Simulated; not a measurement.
# Relaxation around N on the S site in ZnS

N on the S site in ZnS, a crystal with space group F4̄3m: neutral, in a supercell of 64 atoms whose total spin moment was set to 1 μB. The atoms were relaxed with LDA.

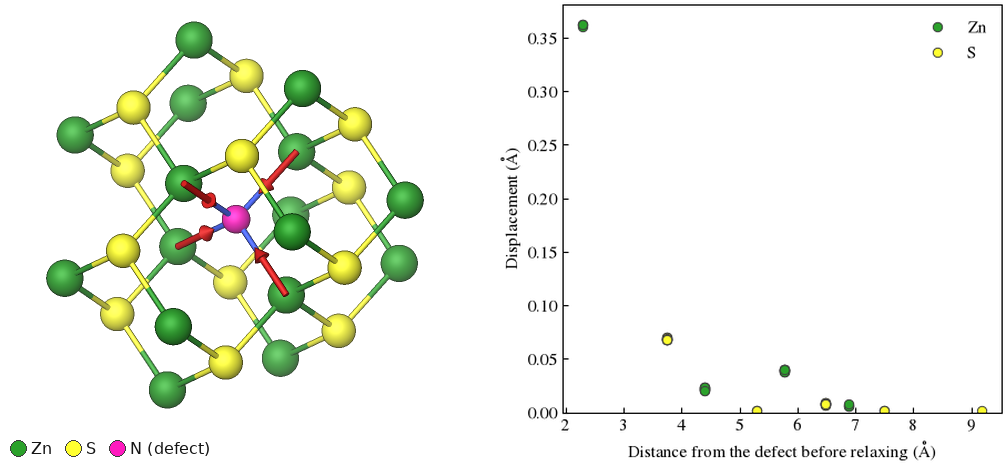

Left: the surroundings of the defect before relaxing, with arrows 4 times as long as the displacements. Right: how far each other atom moves.

The nearest neighbours of the N atom are four Zn. Their distance from it shrinks from 2.29 to 1.93 Å on average. The largest displacement of another atom is 0.36 Å; beyond 5.3 Å, half the shortest distance between a defect and its periodic image, no atom moves by more than 0.05 Å.

Run time: 60 s on 8 threads of Arm Neoverse V2, shared host (relaxation of atoms, LDA, spin-polarised, Zn32S31N, 64 atoms, k-mesh 1×1×1, cutoff 420 eV).
